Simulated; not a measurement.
```yaml
crystal:
  periodic: [false, false, false]
  atoms:
    - {symbol: H, position_ang: [1.458246, 0.720389, -1.196435]}
    - {symbol: O, position_ang: [0.667555, 0.687031, -1.739096]}
    - {symbol: H, position_ang: [0.861597, 0.042463, -2.422949]}
basis:
  gaussian: {orbitals: def2-TZVPP}
hamiltonian: {xc: lda}
```

Work out the structure from the coordinates.

Formula H2O. This geometry has C2v symmetry. Coordination: 1 O bent.

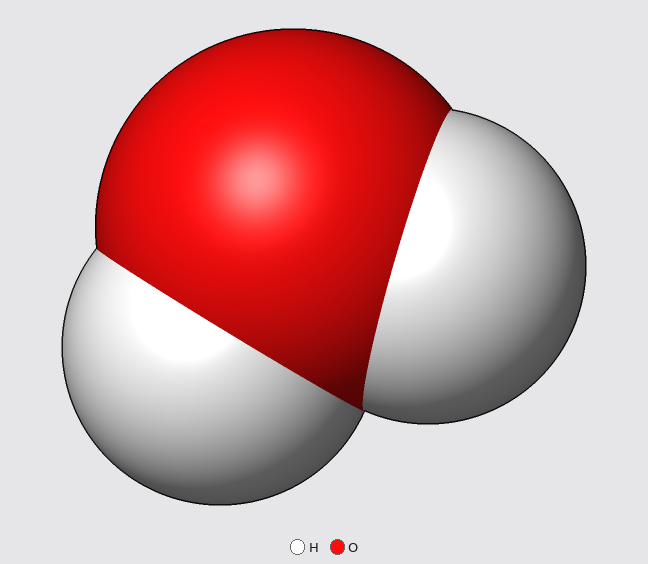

Figure made from data computed with an electronic-structure code.

Time and hardware: the run behind this (3 atoms in its input) needed 2.7 s of wall time on one NVIDIA H100 GPU, with 2 threads (processor not recorded). The GPU was shared with other jobs. The program was a development build.
